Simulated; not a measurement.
**Single-point calculation, with input and output: GaO2**

GaO2 (I4/mcm, 6 atoms in the cell), computed with DFT PBE, scalar-relativistic, plane waves, PAW, spin-polarised.

The structure was made by swapping elements on the sites of another compound; it need not be a known phase. It belongs to a series of runs on one base structure; here: Th2Ag type (I4/mcm, No. 140). Figures and captions count atoms from 1; the log counts them from 0 in places.

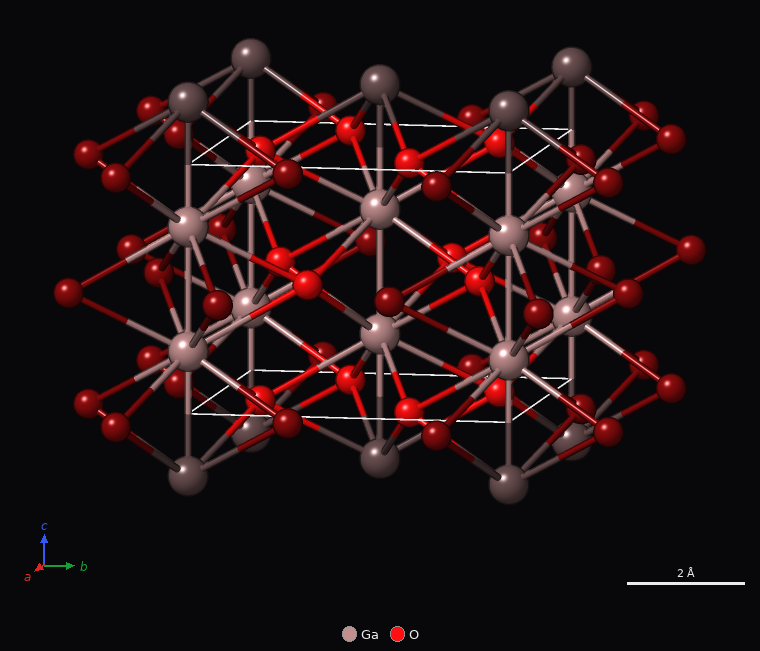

*The input geometry (ball-and-stick view of the cell 2 times as large as that of the calculation, set on its symmetry axes, seen slightly off an axis; neighbours outside the cell are drawn fainter).*

## Input file
```yaml
crystal:
  lattice:
    - [-2.8093853957, 2.8093853957, 2.1628307538]
    - [2.8093853957, -2.8093853957, 2.1628307538]
    - [2.8093853957, 2.8093853957, -2.1628307538]
  atoms:
    - { symbol: Ga, position: [0.75, 0.75, 0.0] }
    - { symbol: Ga, position: [0.25, 0.25, 0.0] }
    - { symbol: O, position: [0.1585, 0.6585, 0.817], spin: 1.0 }
    - { symbol: O, position: [0.6585, 0.8415, 0.5], spin: 1.0 }
    - { symbol: O, position: [0.8415, 0.3415, 0.183], spin: 1.0 }
    - { symbol: O, position: [0.3415, 0.1585, 0.5], spin: 1.0 }
basis:
  ecutwfc: 420
kpoints:
  mp_grid: { grid: [6, 6, 6] }
hamiltonian:
  xc: pbe
scf:
  occupations: { method: gaussian, width: 0.1 }
  lower_state_search: "off"
output:
  forces: true
  stress: true
  eigenvalues: true
  populations: true
magnetization:
  spin_polarized: true
```

Hardware: 1 thread of Arm Neoverse V1, 24 GiB of memory available, shared host.

Run as:
```bash
dft run input.yaml --threads 1 --pin off --max-ram 2560MiB --backend cpu --events-out ev --progress --plain --runs-dir out
```

## What the program printed
```
Engine: dft, aarch64-unknown-linux-gnu
Pseudopotentials: kind: paw
Pseudopotential: Ga, paw, valence charge 13, recommended cutoff 420 eV (normal), Ga.paw
Pseudopotential: O, paw, valence charge 6, recommended cutoff 420 eV (normal), O.paw
Functional definition: PBE
  parameter kappa = 0.804
  parameter beta = 0.06672455060314922
  exchange = pbe_x(kappa = kappa, mu = beta*pi^2/3)
  correlation = pbe_c(beta = beta)
Crystal: 6 atoms, lattice volume = 68.282 Å³
Basis set: ecut = 420 eV, 1359 PW (Γ), exchange–correlation on 64×64×64 points (8 copies of the dense FFT grid, shifted against one another)
Bands: 33, of which v1, the nominal top of the filled ones, is band 25 counted from 1 (24 counted from 0)
Symmetry: 16 space group operations
Space group: I4/mcm (ITA 140), of the structure as read, at distance tolerance 4.1e-5 Å
Magnetic group: BNS 140.541 (UNI 1201), of the structure as read, at distance tolerance 4.1e-5 Å
k-points: 30 of 216
Non-local potential: Ga, projectors of the file, l = 0: 2, l = 1: 2, l = 2: 3, l = 3: 1
Non-local potential: O, projectors of the file, l = 0: 2, l = 1: 2, l = 2: 1
PAW form: soft (Blöchl's): semilocal exchange-correlation on the pseudo side does not see the compensation charge
PAW one-centre angular grid: Ga, 590 points (default); XC on 64 Gauss nodes
PAW one-centre angular grid: O, 110 points (default); XC on 64 Gauss nodes
Initial density: superposition of atomic densities (chi_scale 0.1, normalization cell, long waves kept (reshape's long-wave potential 0.12 eV rms))
Starting moments: Σ|m| = 4 μB on 4 of 6 sites
Initial wavefunctions: pseudopotential atomic-orbital guess
Functional: x = pbe(κ = 0.804, μ = 0.2195149727645171), c = pbe(β = 0.06672455060314922)
SCF iter   1: F=—  HF=-9825.512936 eV  |F-HF|=—  |Δ(HF+E_count)|=         —  Δρ=5.95e-2 (↑5.59e-2 ↓5.95e-2)  dr2=8.87e0  dr2_m=2.28e-1  M=3.660 μB ∫|m|=3.784 μB  β_m=0.30  ethr=3.10e-3  ⟨swp⟩=5.5  Hψ=7777  notcnv=0  defer=11
preconditioner: auto → Kerker (q_TF=auto, 2.590 Å⁻¹)  [metal: Δε(μ)=0.011 eV  Ē_g=16.520 eV  σ=0.100 eV  W_gap=0.06  n_scr=16 (ndim 8)  ℏωp=31.8 eV  f_vac=0.000  D(μ)=4.00/eV (n_scr^D=38)]
spin=Collinear: Kerker preconditioning applied to the charge; magnetization (m = ρ↑ − ρ↓) channel mixes plain (no charge-response kernel on spin).
SCF iter   2: F=—  HF=-9824.008157 eV  |F-HF|=—  |Δ(HF+E_count)|=    1.50e0  Δρ=3.51e-2 (↑3.51e-2 ↓3.21e-2)  dr2=2.78e0  dr2_m=1.46e-1  M=3.308 μB ∫|m|=3.504 μB  β_m=0.30  ethr=3.10e-3  ⟨swp⟩=2.1  Hψ=4091  notcnv=0  defer=171
SCF iter   3: F=—  HF=-9823.372276 eV  |F-HF|=—  |Δ(HF+E_count)|=   6.36e-1  Δρ=1.88e-2 (↑1.82e-2 ↓1.88e-2)  dr2=3.94e-1  dr2_m=1.17e-1  M=2.920 μB ∫|m|=3.220 μB  β_m=0.30  ethr=3.10e-3  ⟨swp⟩=2.8  Hψ=3356  notcnv=0  defer=172
SCF iter   4: F=—  HF=-9823.201272 eV  |F-HF|=—  |Δ(HF+E_count)|=   1.71e-1  Δρ=1.24e-2 (↑1.15e-2 ↓1.24e-2)  dr2=2.71e-2  dr2_m=7.57e-2  M=2.828 μB ∫|m|=3.133 μB  β_m=0.30  ethr=7.87e-4  ⟨swp⟩=2.2  Hψ=4170  notcnv=0  defer=149
SCF iter   5: F=—  HF=-9823.210945 eV  |F-HF|=—  |Δ(HF+E_count)|=   9.67e-3  Δρ=1.01e-2 (↑8.78e-3 ↓1.01e-2)  dr2=2.05e-2  dr2_m=4.67e-2  M=2.785 μB ∫|m|=3.093 μB  β_m=0.30  ethr=5.41e-5  ⟨swp⟩=2.0  Hψ=2870  notcnv=0  defer=149
SCF iter   6: F=—  HF=-9823.237282 eV  |F-HF|=—  |Δ(HF+E_count)|=   2.63e-2  Δρ=7.26e-3 (↑7.26e-3 ↓6.30e-3)  dr2=1.09e-2  dr2_m=2.75e-2  M=2.772 μB ∫|m|=3.076 μB  β_m=0.30  ethr=4.10e-5  ⟨swp⟩=2.0  Hψ=3282  notcnv=0  defer=149
SCF iter   7: F=—  HF=-9823.238865 eV  |F-HF|=—  |Δ(HF+E_count)|=   1.58e-3  Δρ=5.42e-3 (↑5.42e-3 ↓5.42e-3)  dr2=5.62e-4  dr2_m=1.82e-2  M=2.731 μB ∫|m|=3.038 μB  β_m=0.30  ethr=2.17e-5  ⟨swp⟩=2.1  Hψ=3319  notcnv=0  defer=149
SCF iter   8: F=—  HF=-9823.245337 eV  |F-HF|=—  |Δ(HF+E_count)|=   6.47e-3  Δρ=4.34e-3 (↑4.27e-3 ↓4.34e-3)  dr2=5.19e-4  dr2_m=1.15e-2  M=2.711 μB ∫|m|=3.017 μB  β_m=0.30  ethr=1.12e-6  ⟨swp⟩=2.0  Hψ=3280  notcnv=0  defer=149
Mixer restart at iter 8: flushing history
spin-set hold released at iteration 8 (site moments contracting): the magnetisation degrees of freedom join the quasi-Newton model from the next iteration; the mixer history was flushed
SCF iter   9: F=—  HF=-9823.248613 eV  |F-HF|=—  |Δ(HF+E_count)|=   3.28e-3  Δρ=3.44e-3 (↑3.41e-3 ↓3.44e-3)  dr2=4.78e-4  dr2_m=7.25e-3  M=2.696 μB ∫|m|=3.000 μB  β_m=0.60  ethr=1.04e-6  ⟨swp⟩=2.0  Hψ=3209  notcnv=0  defer=149
SCF iter  10: F=—  HF=-9823.253940 eV  |F-HF|=—  |Δ(HF+E_count)|=   5.33e-3  Δρ=7.10e-4 (↑7.10e-4 ↓4.91e-4)  dr2=1.40e-4  dr2_m=1.55e-4  M=2.653 μB ∫|m|=2.947 μB  β_m=0.59  ethr=9.57e-7  ⟨swp⟩=2.2  Hψ=3361  notcnv=0  defer=149
SCF iter  11: F=—  HF=-9823.253878 eV  |F-HF|=—  |Δ(HF+E_count)|=   6.12e-5  Δρ=2.66e-4 (↑1.95e-4 ↓2.66e-4)  dr2=3.29e-5  dr2_m=2.48e-5  M=2.644 μB ∫|m|=2.936 μB  β_m=0.77  ethr=2.80e-7  ⟨swp⟩=2.0  Hψ=3285  notcnv=0  defer=149
SCF iter  12: F=—  HF=-9823.253880 eV  |F-HF|=—  |Δ(HF+E_count)|=   1.41e-6  Δρ=7.18e-5 (↑7.18e-5 ↓3.73e-5)  dr2=3.33e-6  dr2_m=1.08e-6  M=2.645 μB ∫|m|=2.934 μB  β_m=0.80  ethr=6.58e-8  ⟨swp⟩=2.0  Hψ=3390  notcnv=0  defer=149
SCF iter  13: F=—  HF=-9823.253880 eV  |F-HF|=—  |Δ(HF+E_count)|=   3.84e-7  Δρ=2.20e-5 (↑1.27e-5 ↓2.20e-5)  dr2=8.58e-7  dr2_m=5.02e-8  M=2.645 μB ∫|m|=2.933 μB  β_m=0.79  ethr=6.67e-9  ⟨swp⟩=2.0  Hψ=3307  notcnv=0  defer=149
SCF iter  14: F=—  HF=-9823.253880 eV  |F-HF|=—  |Δ(HF+E_count)|=   9.56e-8  Δρ=8.04e-6 (↑6.47e-6 ↓8.04e-6)  dr2=1.32e-7  dr2_m=7.04e-9  M=2.645 μB ∫|m|=2.933 μB  β_m=0.90  ethr=1.72e-9  ⟨swp⟩=2.6  Hψ=3275  notcnv=0  defer=149
SCF iter  15: F=-9823.253880 eV  HF=-9823.253880 eV  |F-HF|=1.00e-9  |Δ(HF+E_count)|=   1.16e-8  Δρ=2.08e-6 (↑2.08e-6 ↓2.00e-6)  dr2=9.49e-9  dr2_m=1.35e-9  M=2.645 μB ∫|m|=2.933 μB  ethr=2.00e-10  ⟨swp⟩=9.2  Hψ=7650  notcnv=0
SCF 1 converged in 15 iterations: F = -9823.253880 eV  dr2 = 9.49e-9
  greatest PAW one-centre occupation: 0.996 electrons in one spin orbital (limit 2), on the Ga atom at site 1 (counted from 0), in its partial waves of l = 2
```

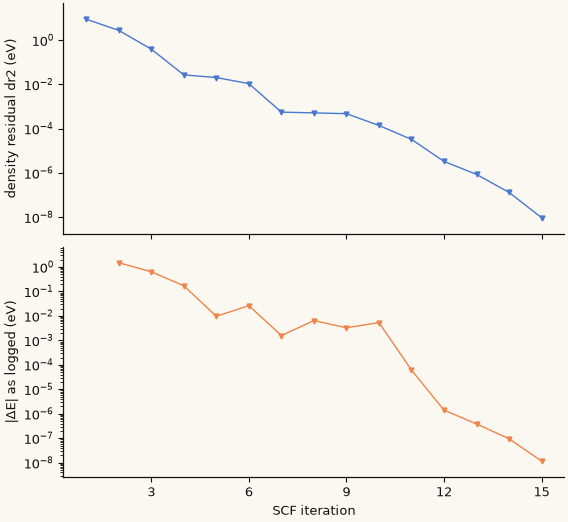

*Convergence of the self-consistent field: density residual dr2 and size of the energy change against the SCF iteration.*

The residual falls at every step.

```
SCF converged after 15 iterations
Magnetization: 2.6452 μB (26.3226 up, 23.6774 down)
Absolute magnetization: 2.9273 μB (∫|ρ↑−ρ↓|, with the PAW one-centre terms)
Spin contamination: 0.0517 ħ² per cell (⟨S²⟩ above its minimum at these occupations)
Per-site moments (μB) at R_I (Å): [(-0.02281593413949287, 0.8921676859424998), (-0.022815934139493083, 0.8921676859424998), (0.6759223454728256, 0.9800166659163033), (0.6759223454728257, 0.9800166659163033), (0.6759223454728255, 0.9800166659163033), (0.6759223454728258, 0.9800166659163034)]
Free energy (F): -9823.253880 eV
Harris-Foulkes:  -9823.253880 eV  (|F-HF|=1.00e-9)
Internal energy: -9823.242469 eV  (E = F + TS)
E sigma→0 (E₀):  -9823.248175 eV
Entropy (-TS):   -0.011411 eV (-1.902 meV/atom)
Fermi energy:    6.746352 eV
--- Per-component energies (eV) ---
  E_band       = -165.169000
  E_kinetic    = 906.109621
  E_local      = -4947.644953  (includes V_loc(G=0)·N_el)
  E_nonlocal   = 1050.213696
  E_hartree    = 2139.009149
  E_xc         = -423.630871
  E_vxc        = -479.843405  (∫ρ·V_xc dr)
  E_paw        = -4612.090218  (= ΣΔE_a)
  E_vpaw       = -972.033737  (= ΣTr[D̂ρ^β])
  E_aug_tail   = 0.008468  (compensation charges beyond the density's cutoff)
  E_ewald      = -3935.217360
  E_smearing   = -0.011411  (= −TS)
  E_closure    = -0.000000  (closes the sum)
  Σ components = -9823.253880   (vs F -9823.253880, Δ=0.00e0)
--- Forces (eV/Å), atoms counted from 1 ---
  atom   1  Ga     0.00000000     0.00000000     0.00000000
  atom   2  Ga     0.00000000     0.00000000     0.00000000
  atom   3  O      0.62017017     0.62017017     0.00000000
  atom   4  O     -0.62017017     0.62017017     0.00000000
  atom   5  O     -0.62017017    -0.62017017     0.00000000
  atom   6  O      0.62017017    -0.62017017     0.00000000
  max |Σ_I F_I| component: 2.22e-16 eV/Å
--- Stress (GPa, compression-positive) ---
      -29.200952      -0.000000       0.000000
       -0.000000     -29.200952       0.000000
        0.000000       0.000000      42.966698
  P = ⅓ Tr σ = -5.1451 GPa (-51.451 kbar)
--- Band table (eV; the first three rows and the last of 60) ---
  k-point 0 ↑: bands = ["-12.1166", "-10.6194", "-10.2857", "-10.2857", "-9.5985", "-8.4504", "-8.4504", "-8.2411", "-8.0957", "-8.0699", "-7.9513", "-7.9324", "-7.9324", "-7.6954", "0.8127", "1.9580", "2.0956", "2.0956", "3.1461", "3.1461", "3.3688", "4.3620", "4.6312", "4.9009", "5.8025", "5.8025", "6.1803", "9.0802", "10.3945", "14.0715", "14.0715", "17.7209", "17.7209"]
  k-point 1 ↑: bands = ["-12.0014", "-10.6626", "-10.3385", "-10.2431", "-9.5993", "-8.5722", "-8.4541", "-8.1825", "-8.0932", "-8.0748", "-7.9888", "-7.9332", "-7.9323", "-7.6998", "0.0606", "1.7373", "2.5389", "2.8991", "2.9305", "3.0721", "3.6940", "4.4795", "4.5042", "4.6591", "5.8354", "6.1288", "6.1805", "9.4601", "10.0254", "13.5311", "14.3548", "17.2993", "17.8046"]
  k-point 2 ↑: bands = ["-11.6887", "-10.8534", "-10.4282", "-10.1467", "-9.6005", "-8.7625", "-8.4484", "-8.1297", "-8.0882", "-8.0848", "-8.0753", "-7.9348", "-7.9321", "-7.7081", "-0.6564", "1.8319", "2.6342", "2.6960", "2.9375", "3.2345", "4.0795", "4.4932", "4.8012", "5.1785", "5.8506", "5.9640", "6.7411", "9.3104", "10.3423", "12.4373", "14.7831", "16.3003", "17.9869"]
  k-point 29 ↓: bands = ["-9.8485", "-9.8485", "-9.6403", "-9.6202", "-9.1833", "-8.8110", "-8.8110", "-8.2408", "-8.1206", "-8.0894", "-7.9433", "-7.9433", "-7.8785", "-7.7392", "-2.4788", "2.1999", "3.9808", "3.9808", "4.3041", "5.2970", "5.5855", "5.7707", "6.4998", "6.4998", "6.7728", "6.7728", "8.2604", "8.9632", "12.3878", "12.9539", "12.9539", "16.0894", "16.0894"]
--- Löwdin populations: 6 sites ---
  site symbol       q [e]    m [muB]
     0     Ga     12.2499    -0.0926
     1     Ga     12.2499    -0.0926
     2      O      6.3257     0.7115
     3      O      6.3257     0.7115
     4      O      6.3257     0.7115
     5      O      6.3257     0.7115
  spilling = 0.003944 (of n_electrons = 50.000000)
```

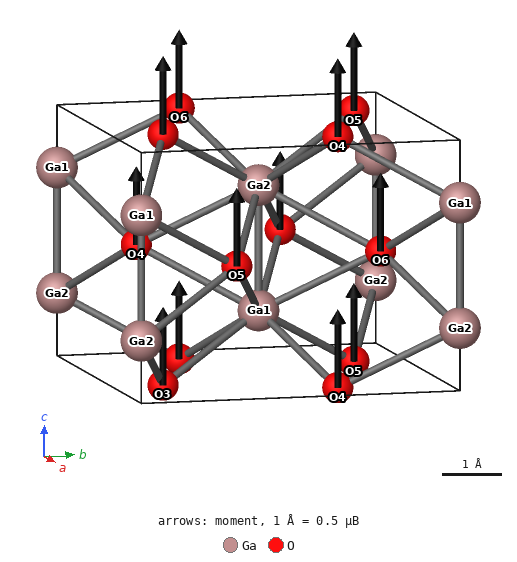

*Magnetic moments of the sites as black arrows (ball-and-stick view of the cell 2 times as large as that of the calculation, set on its symmetry axes, seen slightly off an axis; atoms are numbered from 1 in the order of the input); small moments hardly show. The run is collinear, so the axis drawn is arbitrary.*

Site moments: all 4 O atoms (0.68 μB). They are counted near the atoms and needn't add up to the moment of the cell.

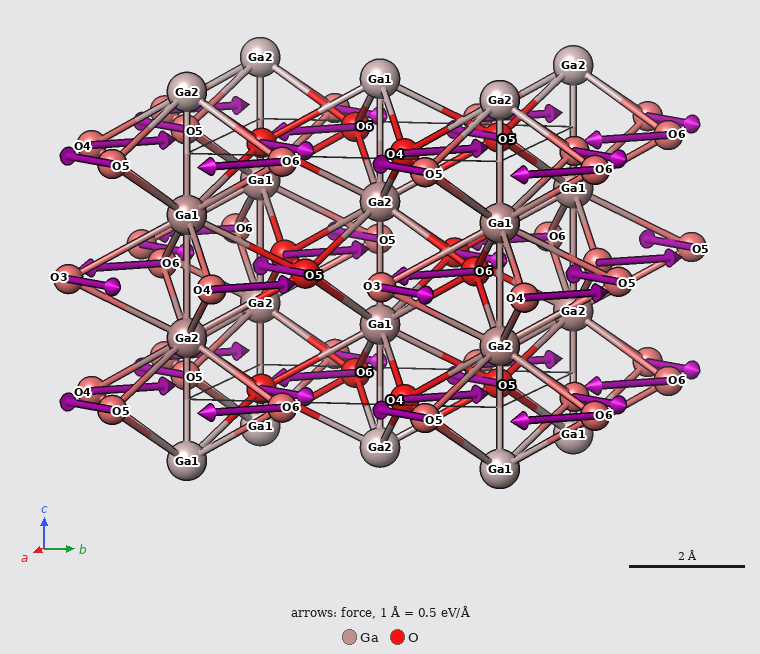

*Forces on the atoms as pink arrows (ball-and-stick view of the cell 2 times as large as that of the calculation, set on its symmetry axes, seen slightly off an axis; neighbours outside the cell are drawn fainter; atoms are numbered from 1 in the order of the input).*

The largest act on all 4 O atoms (0.88 eV/Å). The geometry is not a stationary point of this energy.

## Results in brief

```json
{"quantity": "outcome", "value": "converged"}
{"quantity": "space group (tolerance 0.01 Å)", "value": "I4/mcm (140)"}
{"quantity": "electrons treated", "value": "50"}
{"quantity": "free energy", "value": "−9823.2539 eV"}
{"quantity": "Fermi energy", "value": "6.746 eV"}
{"quantity": "gap on the k-point mesh", "value": "none (metallic)"}
{"quantity": "net moment of the cell", "value": "2.65 μB"}
{"quantity": "integrated absolute moment", "value": "2.93 μB"}
{"quantity": "pressure", "value": "−5.15 GPa"}
{"quantity": "largest force (length of the vector)", "value": "0.877 eV/Å"}
{"quantity": "wall time", "value": "14 s"}
{"quantity": "peak memory", "value": "0.39 GiB"}
```
